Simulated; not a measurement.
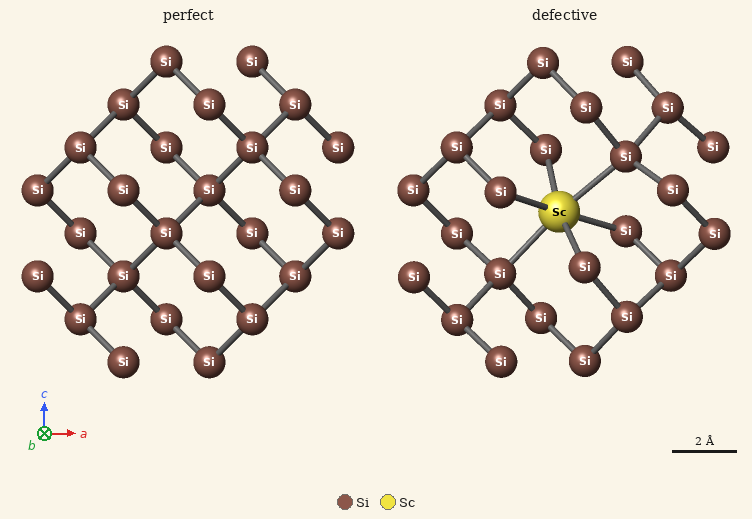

Left: perfect Si. Right: the same region with a pair of point defects, after relaxing the atoms in a supercell of 64 sites. The picture is a ball-and-stick view of the atoms within 6.0 Å of one point, in a slice 4.2 Å thick across the line of sight, seen along the b axis.

The calculation used DFT, PBEsol, PAW, plane waves. Set-up: plane-wave cutoff 420 eV; k-point mesh 1 × 1 × 1; mesh shifted by (0.25, 0.25, 0.25); no spin polarisation. Fermi-Dirac smearing of 0.01 eV. A uniform background neutralises the charged cell. The axes drawn are those of the host's conventional cell.

What kind of defect was made?

A silicon atom is replaced by scandium and a silicon atom is taken out (a vacancy), the two sites 2.4 Å apart.

The charge state of the cell is −1.

What does the relaxation do around it?

In the host the Si atom has 4 Si at 2.35 Å; the Sc atom ends with 6 Si at 2.73 to 2.86 Å. Around the empty Si site the host had 4 Si at 2.35 Å; after relaxation the nearest atoms are 1 Sc at 1.21 Å. Of the host's atoms, a silicon atom moves furthest from its site, by 0.31 Å. The Sc atom itself moves 1.17 Å from where it was put.

Limits of the set-up: the cell is charged, on a uniform background, and energies carry no finite-size correction.

Run time: a run of the PBEsol relaxation behind this (63 atoms in its input) needed 27 s of wall time on one NVIDIA H100 GPU, with 2 threads of AMD EPYC 7R13. Command: `dft run in.yaml --threads 2 --pin off --max-ram 30400MiB --runs-dir r --events-out ev --progress --plain --backend cuda --devices 0, --max-vram 18GiB`. The machine was shared with other jobs. The program was a development build.
